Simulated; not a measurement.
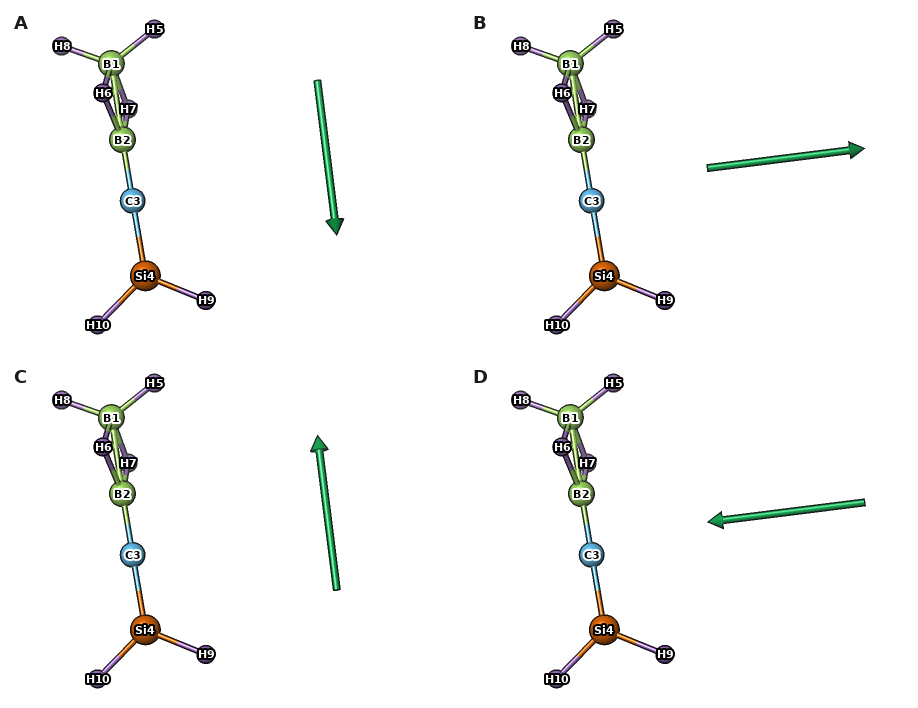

The same molecule four times, each with an arrow. The geometry was computed by an optimisation with PBE-D4/def2-SVP. No frequency run is at hand to confirm it as a minimum. Method: RKS PBE-D4/def2-SVP.

**Which arrow points along the dipole moment, from the negative to the positive end?**

A. The dipole moment is 0.78 D; it points from the side of H5, H8 to the side of H9, H10 (the outermost atoms at the two ends).

A run of the calculation behind this (10 atoms in its input) took 68 s of wall time on 2 threads of Intel Xeon Platinum 8259CL. The host was shared, and the program was a development build.
